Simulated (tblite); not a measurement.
## Geometry relaxation of C₅H₁₅NSSi₂ (part 1 of 4)

System: C₅H₁₅NSSi₂.
Method: GFN2-xTB geometry optimisation, gas phase (tblite 0.8.0).

It belongs to a series of runs on one base structure; here: H on N replaced by cBu.

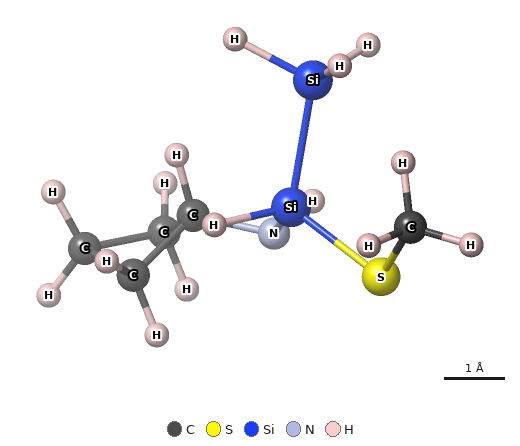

*The starting structure (ball-and-stick view, seen at a tilt).*

The input
```
{"job": {"kind": "relax", "xc": "GFN2-xTB", "basis": "xTB"}, "charge": 0, "multiplicity": 1}
C      4.198200    -0.291000    -0.687100
S      2.641800     0.168300    -1.535900
Si     1.070600    -0.080600    -0.135000
Si     1.689900     0.504600     1.893900
N     -0.457400     0.744800    -0.668000
C     -1.530700     0.002800    -0.087300
C     -2.924400     0.495800    -0.386000
C     -3.331100    -0.975100    -0.285100
C     -1.916700    -1.278300    -0.794500
H      4.310600    -1.395500    -0.752700
H      5.030200     0.222500    -1.187600
H      4.109800    -0.045300     0.389000
H      0.689700    -1.517000    -0.070000
H      3.053900    -0.023700     2.161100
H      1.641500     1.934800     2.170200
H      0.795800    -0.210300     2.855200
H     -0.441400     1.741700    -0.341600
H     -1.371200    -0.191300     0.999800
H     -3.028900     0.790100    -1.446700
H     -3.384700     1.165800     0.345300
H     -3.428100    -1.288300     0.784400
H     -4.136000    -1.297100    -0.961600
H     -1.459000    -2.186600    -0.372400
H     -1.834200    -1.137800    -1.879900
```

The first line tells a small driver script what to run in tblite; the rest is the geometry in Å.

Launched with:
```bash
OMP_NUM_THREADS=1 python <driver script> task.json out
```

Output
```
step      E/eV     max force
  0    -760.90218    2.490
  1    -761.19942    1.078
  2    -761.31537    0.938
  3    -761.37392    0.982
  4    -761.45312    0.492
  5    -761.48376    0.351
  6    -761.51946    0.366
  7    -761.54906    0.518
  8    -761.58211    0.434
  9    -761.61355    0.372
 10    -761.64663    0.418
 11    -761.67871    0.383
 12    -761.70528    0.312
 13    -761.72404    0.297
 14    -761.73923    0.240
 15    -761.75217    0.244
 16    -761.76281    0.206
 17    -761.77429    0.231
 18    -761.78987    0.287
 19    -761.81087    0.333
 20    -761.83653    0.372
 21    -761.86322    0.348
 22    -761.88642    0.252
 23    -761.90613    0.293
 24    -761.90768    0.914
 25    -761.93110    0.315
 26    -761.93887    0.210
 27    -761.95123    0.206
 28    -761.95605    0.218
 29    -761.97255    0.299
 30    -761.98032    0.186
 31    -761.98704    0.262
 32    -761.99305    0.203
 33    -762.00082    0.282
 34    -762.01217    0.369
 35    -762.02520    0.218
 36    -762.03167    0.367
 37    -762.04151    0.214
 38    -762.04764    0.196
 39    -762.05293    0.164
 40    -762.05677    0.186
 41    -762.06183    0.155
 42    -762.06633    0.184
 43    -762.07073    0.177
 44    -762.07410    0.209
 45    -762.07795    0.179
 46    -762.08082    0.120
 47    -762.08284    0.101
 48    -762.08435    0.096
 49    -762.08603    0.120
 50    -762.08792    0.116
 51    -762.08983    0.087
 52    -762.09117    0.084
 53    -762.09209    0.065
 54    -762.09284    0.052
 55    -762.09352    0.054
 56    -762.09410    0.048
 57    -762.09456    0.045
 58    -762.09494    0.050
 59    -762.09531    0.050
 60    -762.09569    0.042
 61    -762.09610    0.041
 62    -762.09654    0.041
 63    -762.09695    0.047
 64    -762.09733    0.055
 65    -762.09768    0.056
 66    -762.09805    0.041
 67    -762.09844    0.053
 68    -762.09883    0.046
 69    -762.09917    0.042
 70    -762.09948    0.049
 71    -762.09985    0.068
 72    -762.10034    0.094
 73    -762.10087    0.088
 74    -762.10131    0.053
 75    -762.10163    0.057
 76    -762.10195    0.048
 77    -762.10234    0.065
 78    -762.10275    0.060
 79    -762.10310    0.035
 80    -762.10339    0.043
 81    -762.10371    0.061
 82    -762.10410    0.067
 83    -762.10450    0.051
 84    -762.10481    0.031
 85    -762.10503    0.028
 86    -762.10526    0.038
 87    -762.10553    0.036
 88    -762.10584    0.038
 89    -762.10615    0.038
 90    -762.10643    0.037
 91    -762.10667    0.039
 92    -762.10688    0.031
 93    -762.10709    0.027
 94    -762.10728    0.034
 95    -762.10742    0.027
 96    -762.10751    0.019
 97    -762.10759    0.017
 98    -762.10770    0.028
 99    -762.10786    0.039
100    -762.10807    0.035
101    -762.10826    0.026
102    -762.10840    0.027
103    -762.10853    0.025
104    -762.10869    0.033
105    -762.10890    0.029
106    -762.10910    0.027
107    -762.10928    0.023
108    -762.10944    0.025
109    -762.10962    0.026
110    -762.10983    0.027
111    -762.11005    0.044
112    -762.11026    0.048
113    -762.11050    0.050
114    -762.11077    0.041
115    -762.11112    0.038
116    -762.11147    0.050
117    -762.11185    0.055
118    -762.11223    0.053
119    -762.11261    0.045
120    -762.11294    0.043
121    -762.11327    0.043
122    -762.11356    0.039
123    -762.11389    0.037
124    -762.11420    0.036
125    -762.11444    0.025
126    -762.11456    0.022
127    -762.11467    0.018
128    -762.11474    0.018
129    -762.11480    0.018
130    -762.11485    0.018
131    -762.11489    0.014
132    -762.11492    0.011
133    -762.11495    0.011
134    -762.11497    0.012
135    -762.11499    0.012
136    -762.11501    0.009
```

Trajectory as extended XYZ (Å, eV, eV/Å), 34 of the 137 frames kept, from step=0 to step=136
```
24
Properties=species:S:1:pos:R:3:forces:R:3 step=0 energy=-760.90218
C     4.1982   -0.2910   -0.6871   -0.2300  -0.7170   0.6400
S     2.6418    0.1683   -1.5359    0.4020   0.2640  -0.8070
Si    1.0706   -0.0806   -0.1350   -1.7010  -0.2470  -1.6160
Si    1.6899    0.5046    1.8939    0.4600  -0.0620   2.1100
N    -0.4574    0.7448   -0.6680    2.3370   0.3290   0.7940
C    -1.5307    0.0028   -0.0873    0.5790   0.7360  -0.0340
C    -2.9244    0.4958   -0.3860   -1.0350   0.1210   0.4990
C    -3.3311   -0.9751   -0.2851   -0.4430  -0.4160  -0.4360
C    -1.9167   -1.2783   -0.7945    0.1280  -0.9030   0.7680
H     4.3106   -1.3955   -0.7527    0.0490   0.7470  -0.1410
H     5.0302    0.2225   -1.1876   -0.4870  -0.2220   0.3130
H     4.1098   -0.0453    0.3890    0.3060   0.1130  -0.7890
H     0.6897   -1.5170   -0.0700    0.2420   0.2040  -0.2900
H     3.0539   -0.0237    2.1611   -0.3190   0.2470   0.2090
H     1.6415    1.9348    2.1702    0.0670   0.0910   0.1210
H     0.7958   -0.2103    2.8552    0.3250   0.3320  -0.1710
H    -0.4414    1.7417   -0.3416   -0.2640  -1.1180  -0.5200
H    -1.3712   -0.1913    0.9998   -0.2930   0.1830  -0.3680
H    -3.0289    0.7901   -1.4467    0.1140   0.3410   0.7940
H    -3.3847    1.1658    0.3453    0.0100   0.2210  -0.4440
H    -3.4281   -1.2883    0.7844   -0.2950   0.0950  -1.0750
H    -4.1360   -1.2971   -0.9616    0.0070  -0.0550   0.6910
H    -1.4590   -2.1866   -0.3724   -0.0910   0.1620  -0.7290
H    -1.8342   -1.1378   -1.8799    0.1320  -0.4460   0.4800
24
Properties=species:S:1:pos:R:3:forces:R:3 step=4 energy=-761.45312
C     4.1639   -0.3115   -0.6816   -0.0950   0.0270  -0.0950
S     2.6669    0.1916   -1.6003   -0.1240   0.0530  -0.0300
Si    1.0739   -0.0995   -0.1697    0.4230   0.1300   0.2150
Si    1.7057    0.4966    1.9678   -0.0250   0.0920  -0.2660
N    -0.3744    0.7285   -0.6278   -0.0890  -0.1400  -0.1120
C    -1.5139    0.0298   -0.1002   -0.1140  -0.2380   0.1560
C    -2.9499    0.4929   -0.3605    0.1350   0.1960  -0.0840
C    -3.3374   -0.9837   -0.3143   -0.1220   0.0820   0.0400
C    -1.9112   -1.2909   -0.7561   -0.0110  -0.1450  -0.1000
H     4.3159   -1.3790   -0.7683   -0.1100  -0.1540  -0.0250
H     4.9858    0.2008   -1.1583    0.1500   0.0980  -0.1490
H     4.1287   -0.0227    0.3585   -0.1560   0.0690   0.0570
H     0.7114   -1.5160   -0.1158    0.1500  -0.1330  -0.3070
H     3.0493   -0.0053    2.2012    0.1830   0.0380   0.3410
H     1.6504    1.9437    2.1912    0.0470  -0.0560   0.1300
H     0.8061   -0.1922    2.8757   -0.0820   0.0080   0.2900
H    -0.4492    1.7066   -0.3860    0.1460   0.0910  -0.2230
H    -1.3958   -0.1596    0.9717   -0.0100   0.1170   0.2840
H    -3.0290    0.8392   -1.3820   -0.0750   0.3100  -0.1640
H    -3.4027    1.2019    0.3242   -0.0570  -0.0060   0.1040
H    -3.4727   -1.2961    0.7112   -0.2190  -0.1700   0.2410
H    -4.1661   -1.3185   -0.9223   -0.0940  -0.0470  -0.1630
H    -1.4493   -2.2103   -0.4220    0.0370  -0.1170   0.1070
H    -1.8182   -1.1930   -1.8286    0.1110  -0.1070  -0.2460
24
Properties=species:S:1:pos:R:3:forces:R:3 step=8 energy=-761.58211
C     4.1439   -0.3102   -0.7025    0.1000   0.0620  -0.0500
S     2.6615    0.2162   -1.6376    0.0770   0.0390   0.1190
Si    1.1318   -0.0977   -0.1563   -0.3930  -0.1350  -0.1250
Si    1.7175    0.4952    1.9828    0.1260  -0.1190   0.3460
N    -0.3515    0.6866   -0.6182   -0.0440  -0.0640   0.0590
C    -1.5145    0.0095   -0.0843   -0.0090   0.1180  -0.0440
C    -2.9457    0.5125   -0.3648   -0.1020  -0.1820   0.0120
C    -3.3610   -0.9776   -0.3219    0.0540  -0.0660  -0.0860
C    -1.9203   -1.3167   -0.7525   -0.0300   0.0800   0.1130
H     4.2882   -1.3888   -0.7808   -0.1550   0.1800   0.0100
H     4.9814    0.1995   -1.1695    0.0190  -0.0590  -0.0780
H     4.1001   -0.0015    0.3404   -0.1450  -0.0740  -0.1760
H     0.7665   -1.5283   -0.2092    0.2240   0.0990  -0.1300
H     3.0728    0.0197    2.2991   -0.0870   0.0910   0.1770
H     1.6655    1.9396    2.2316    0.0180  -0.0290   0.0460
H     0.8071   -0.1691    2.9355    0.1290   0.1430  -0.0770
H    -0.4202    1.6892   -0.4650    0.0580  -0.2260  -0.1940
H    -1.4128   -0.1222    1.0083   -0.0170  -0.1070  -0.1320
H    -3.0401    0.9251   -1.3723    0.0770  -0.1420   0.1000
H    -3.4154    1.2120    0.3342    0.1850  -0.2290   0.0330
H    -3.5397   -1.3235    0.7032    0.0460   0.1990  -0.1700
H    -4.1920   -1.3296   -0.9359    0.1780   0.2050  -0.1280
H    -1.4459   -2.2426   -0.4209   -0.2380   0.1440   0.1790
H    -1.7890   -1.2440   -1.8360   -0.0710   0.0730   0.1960
24
Properties=species:S:1:pos:R:3:forces:R:3 step=12 energy=-761.70528
C     4.1363   -0.2897   -0.7425   -0.1810   0.0170  -0.0110
S     2.6582    0.2624   -1.6460   -0.1580   0.2430  -0.0340
Si    1.1367   -0.1160   -0.1452    0.2650   0.0020   0.1650
Si    1.7542    0.4768    2.0443   -0.0400   0.0790  -0.2440
N    -0.3484    0.6226   -0.6114    0.0830   0.0350  -0.1280
C    -1.5267    0.0000   -0.0706    0.0460  -0.0560  -0.0280
C    -2.9503    0.5033   -0.3693    0.1230   0.1190   0.1090
C    -3.3773   -0.9752   -0.3494   -0.0310   0.1310  -0.0860
C    -1.9360   -1.3283   -0.7264    0.0210  -0.0230   0.0750
H     4.2184   -1.3689   -0.7958    0.0320  -0.0760  -0.1040
H     4.9929    0.1877   -1.2082   -0.0350  -0.0640   0.0460
H     4.0328    0.0095    0.2908    0.1770   0.1140   0.1180
H     0.8827   -1.5386   -0.3482    0.0110  -0.2080   0.0590
H     3.0925    0.0647    2.4607    0.0820  -0.0570   0.0400
H     1.6878    1.9238    2.2874    0.0130   0.0130  -0.0560
H     0.8277   -0.1176    2.9984   -0.1130  -0.1090   0.0880
H    -0.3758    1.6305   -0.6057   -0.1640   0.0600  -0.0980
H    -1.4339   -0.1126    1.0237    0.0100  -0.1250  -0.0950
H    -3.0344    0.9767   -1.3483    0.0430  -0.2380   0.0050
H    -3.3895    1.1661    0.3677   -0.0920   0.0620   0.1580
H    -3.6033   -1.3064    0.6661    0.0000   0.0800  -0.0780
H    -4.1809   -1.2918   -1.0027   -0.0320   0.0220  -0.2060
H    -1.5005   -2.2496   -0.3578   -0.0370  -0.0820   0.1930
H    -1.7749   -1.2760   -1.8041   -0.0230   0.0620   0.1120
24
Properties=species:S:1:pos:R:3:forces:R:3 step=16 energy=-761.76281
C     4.1075   -0.2783   -0.7573    0.0230   0.0140   0.0330
S     2.6358    0.3286   -1.6451    0.0900   0.1110   0.1270
Si    1.1594   -0.1322   -0.1291   -0.1130  -0.0300  -0.1160
Si    1.7654    0.4730    2.0525   -0.0120  -0.0530   0.1550
N    -0.3301    0.5986   -0.6226   -0.0330  -0.0440   0.1000
C    -1.5164   -0.0085   -0.0691    0.0140  -0.0320   0.0830
C    -2.9364    0.5135   -0.3521   -0.0020  -0.0270  -0.0380
C    -3.3880   -0.9556   -0.3736    0.0100  -0.0260   0.0560
C    -1.9429   -1.3377   -0.7021   -0.0180  -0.0190  -0.0280
H     4.1871   -1.3622   -0.8215   -0.1410   0.0820  -0.0390
H     4.9845    0.1693   -1.2167   -0.0890   0.0180  -0.0380
H     4.0398    0.0301    0.2822    0.0940  -0.0200  -0.0400
H     0.9372   -1.5682   -0.3854    0.0290   0.0630   0.1500
H     3.1029    0.0748    2.5276   -0.1010  -0.0220  -0.0980
H     1.6991    1.9213    2.2956    0.0030   0.0060  -0.0910
H     0.8255   -0.1110    3.0248    0.0380  -0.0110  -0.1180
H    -0.3884    1.6065   -0.6845   -0.0220  -0.1140  -0.0660
H    -1.4324   -0.1352    1.0175    0.1670  -0.0060   0.1210
H    -3.0213    0.9568   -1.3394    0.0370   0.1320  -0.0080
H    -3.3880    1.1547    0.4049    0.0640   0.0420  -0.1160
H    -3.6340   -1.2825    0.6336   -0.1800  -0.0680   0.0080
H    -4.1710   -1.2614   -1.0668    0.0900   0.1190   0.0230
H    -1.5371   -2.2602   -0.2934   -0.0500   0.0340  -0.0020
H    -1.7702   -1.2808   -1.7723    0.1000  -0.1490  -0.0610
24
Properties=species:S:1:pos:R:3:forces:R:3 step=21 energy=-761.86322
C     4.0580   -0.2345   -0.7797    0.1280   0.0830  -0.0550
S     2.6249    0.5430   -1.5690   -0.1220  -0.0340   0.1430
Si    1.1802   -0.1599   -0.1197    0.1010   0.2170   0.1990
Si    1.7742    0.4530    2.0963   -0.0830   0.0490  -0.3340
N    -0.3193    0.5250   -0.6003    0.0410   0.0700  -0.0510
C    -1.4981   -0.0494   -0.0201   -0.0140  -0.0140  -0.0470
C    -2.8954    0.5215   -0.3283    0.0370   0.0030   0.0720
C    -3.4079   -0.9230   -0.4035   -0.0440   0.0150  -0.1070
C    -1.9628   -1.3713   -0.6529   -0.0400  -0.0670   0.1210
H     4.0275   -1.3150   -0.8964   -0.1080   0.0700   0.0920
H     4.9366    0.1500   -1.2764    0.1710   0.0460  -0.1870
H     4.1050    0.0615    0.2629   -0.0590  -0.1330   0.0710
H     1.0729   -1.6081   -0.3836    0.0170   0.0760   0.0320
H     3.0876    0.0739    2.6217    0.0730  -0.0920  -0.0860
H     1.7245    1.9135    2.2609   -0.0320  -0.0230  -0.0130
H     0.8181   -0.1177    3.0398   -0.1260  -0.0520   0.0660
H    -0.4221    1.4840   -0.8984    0.0730  -0.1410  -0.0100
H    -1.3448   -0.1813    1.0644   -0.2010   0.0710  -0.1100
H    -2.9588    0.9965   -1.3092    0.2030   0.0210   0.1420
H    -3.3473    1.1655    0.4191    0.0210   0.1030   0.0730
H    -3.8046   -1.2723    0.5549    0.1170   0.0270  -0.2190
H    -4.1166   -1.1336   -1.1968   -0.1340  -0.0610  -0.0100
H    -1.6378   -2.2800   -0.1615    0.0630  -0.1630  -0.0440
H    -1.7060   -1.3882   -1.7167   -0.0830  -0.0690   0.2640
24
Properties=species:S:1:pos:R:3:forces:R:3 step=25 energy=-761.93110
C     4.0462   -0.1845   -0.8058   -0.0430   0.0190   0.0040
S     2.6087    0.6972   -1.4751    0.0640   0.0190  -0.0410
Si    1.2011   -0.1473   -0.0854   -0.0370  -0.0940  -0.0630
Si    1.7661    0.4407    2.0929   -0.0040  -0.0240   0.3140
N    -0.3098    0.4810   -0.5830    0.0400  -0.2010   0.1200
C    -1.4882   -0.0814    0.0087    0.0220  -0.0550   0.0420
C    -2.8627    0.5241   -0.2977    0.0230   0.1090  -0.0480
C    -3.4251   -0.8963   -0.4488    0.0160   0.0930  -0.0140
C    -1.9856   -1.4090   -0.5902   -0.0340  -0.0540  -0.0470
H     3.8840   -1.2520   -0.9342    0.1250   0.0440  -0.0150
H     4.9246    0.1425   -1.3573   -0.0950  -0.0600   0.0540
H     4.1480    0.0536    0.2515    0.0890  -0.0080  -0.0950
H     1.1793   -1.6074   -0.3653    0.0330   0.1920   0.0060
H     3.0756    0.0544    2.6589   -0.1050  -0.0350  -0.1990
H     1.7358    1.9028    2.2279   -0.0370   0.0080   0.0490
H     0.7958   -0.1280    3.0476    0.0410   0.0810  -0.1080
H    -0.4329    1.3522   -1.0629   -0.0070   0.0650  -0.1230
H    -1.3142   -0.2006    1.0814   -0.1350   0.0650   0.1550
H    -2.8642    1.0356   -1.2556    0.0970   0.0720  -0.1200
H    -3.3047    1.1905    0.4379   -0.0060  -0.0860   0.1620
H    -3.9143   -1.2593    0.4494    0.0210  -0.0030   0.1110
H    -4.0935   -1.0439   -1.2912    0.0090  -0.0870  -0.0920
H    -1.7093   -2.3211   -0.0722   -0.0630  -0.0480   0.1270
H    -1.6723   -1.4905   -1.6239   -0.0140  -0.0110  -0.1780
```

The GFN2-xTB geometry optimisation behind this (24 atoms in its input) took 3.2 s of wall time on one thread of Arm Neoverse N1, with a peak memory of 0.18 GiB. The host was shared with other jobs.
